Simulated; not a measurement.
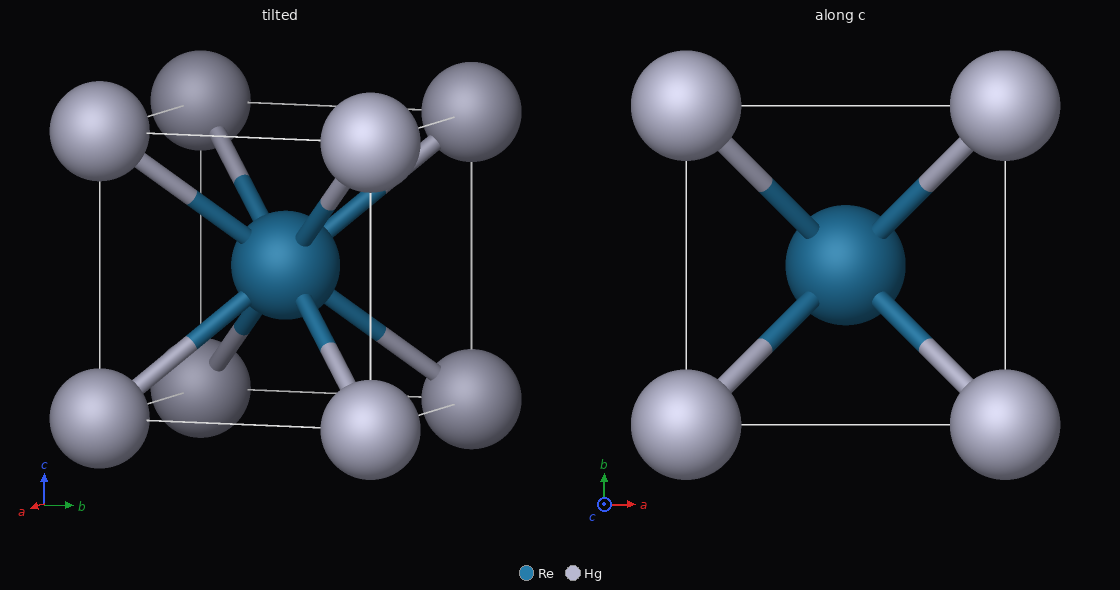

View slightly off an axis and along the c axis, drawn as a ball-and-stick model. Atoms at the boundary of the conventional unit cell (the box) are drawn once for each face, edge or corner they touch. Cell: a = 3.25 Å, b = 3.25 Å, c = 3.25 Å, α = 90.00°, β = 90.00°, γ = 90.00°.

Provenance: a random cell made by a generator, so it need not be a real form of the compound. Earlier steps of the study may have refined or changed the cell and positions. An electronic-structure calculation with the program was run on it.

**Summary of the structure:**

It has the composition ReHg. The structure has Pm-3m (No. 221) symmetry and a primitive cubic lattice. Prototype: caesium chloride (CsCl, B2) type. One cell contains 1 Re, 1 Hg, 2 atoms in all. Each Re has eight Hg in a cubic arrangement at about 2.8 Å. About every Hg there are eight Re in a cubic arrangement at about 2.8 Å. Not all metal-metal contacts are counted. The bonds build a three-dimensional framework.

Calculation details: DFT PBE, scalar-relativistic, plane waves, PAW; a kinetic-energy cutoff of 420 eV, an 18×18×18 sampling of the Brillouin zone, Gaussian smearing of 0.1 eV, no spin polarisation.

**Is the electronic structure metallic or gapped?**

A metal: bands cross the Fermi level.

**Give the Bader charge of each element.**

Re +0.30 e; Hg -0.30 e.

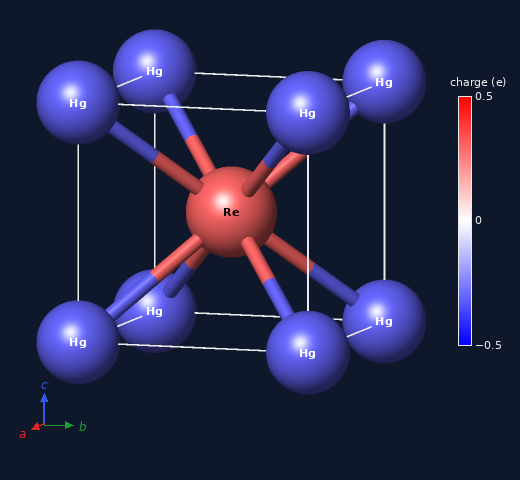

The atoms coloured by those charges. The run's cell of 2 atoms is drawn.

**Are forces and stress small enough to call this relaxed?**

Yes. All forces vanish to within 0.01 eV/Å. The pressure is 0.0 GPa, close to zero.

The PBE single point behind this (2 atoms in its input) took 29 s of wall time on one thread of Arm Neoverse V1, with a peak memory of 0.45 GiB. Launch command: `dft run input.yaml --threads 1 --pin off --max-ram 2048MiB --backend cpu --events-out ev --progress --plain --runs-dir out`. The host was shared, and the program was a development build.
